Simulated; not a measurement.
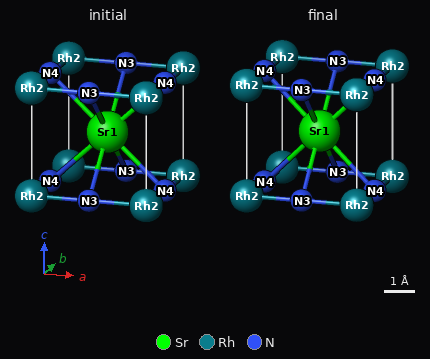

The structure of a crystal of SrRhN2 (a generated structure, set up in P4/mmm) (coarse preliminary run) before (left) and after (right) a relaxation, at one scale.

Style: ball-and-stick. Shown: the cell of the calculation, slightly off an axis.

All numbers below come from DFT PBE, scalar-relativistic, plane waves, PAW.

Input file:
```yaml
crystal:
  lattice:
    - [4.059, 0.0, 0.0]
    - [0.0, 4.059, 0.0]
    - [0.0, 0.0, 3.76065407]
  atoms:
    - { symbol: Sr, position: [0.5, 0.5, 0.5] }
    - { symbol: Rh, position: [0.0, 0.0, 0.0], spin: 1.0 }
    - { symbol: "N", position: [0.5, 0.0, 0.0] }
    - { symbol: "N", position: [0.0, 0.5, 0.0] }
basis:
  ecutwfc: 420
kpoints:
  mp_grid: { grid: [4, 4, 4] }
hamiltonian:
  xc: pbe
scf:
  occupations: { method: gaussian, width: 0.1 }
  lower_state_search: "off"
output:
  forces: true
  stress: true
  eigenvalues: true
  populations: true
magnetization:
  spin_polarized: true
relax:
  adjacent_minimum: "off"
  f_tol: 0.04
  max_steps: 70
  cell: { stress_tol: 0.4 }
```

Run as
```bash
dft run input.yaml --threads 1 --pin off --max-ram 2048MiB --backend cpu --events-out ev --progress --plain --runs-dir out
```

Question: What changed between the two?

Answer: No atom moves by more than 0.005 Å relative to the cell. The volume changes by −5.3 %, with a = b 4.059 → 3.901 Å (−3.9 %), c 3.761 → 3.855 Å (+2.5 %). Near-neighbour distances that change, for instance: Rh2–N3 2.030 → 1.950 Å, Sr1–Rh2 3.431 → 3.365 Å, Sr1–N3 2.767 → 2.742 Å. Bond angles that change, for instance: Sr1–N3–Sr1 94.4° → 90.7°, Sr1–N3–Sr1 85.6° → 89.3°. The space group stays P4/mmm (No. 123). The energy falls by 59.0 meV per atom in 3 accepted moves (4 points after the start). All forces vanish by symmetry, so only the cell relaxes. The pressure goes from −9.84 to −0.08 GPa. At 1 point the geometry stayed and the basis and grid were re-selected for the new cell (energy shift of 1.1 meV per atom at most each time). The program noted that the starting moments weren't kept. The run may lie on a higher electronic state than the lowest, so the end point isn't shown to be the ground-state structure. The run took 23 s on 1 thread of Intel(R) Xeon(R) Platinum 8488C (Sapphire Rapids), with other jobs on the host, peak memory 0.4 GiB.

Limits of the set-up: the k-point mesh is coarse for a cell with partly filled bands.
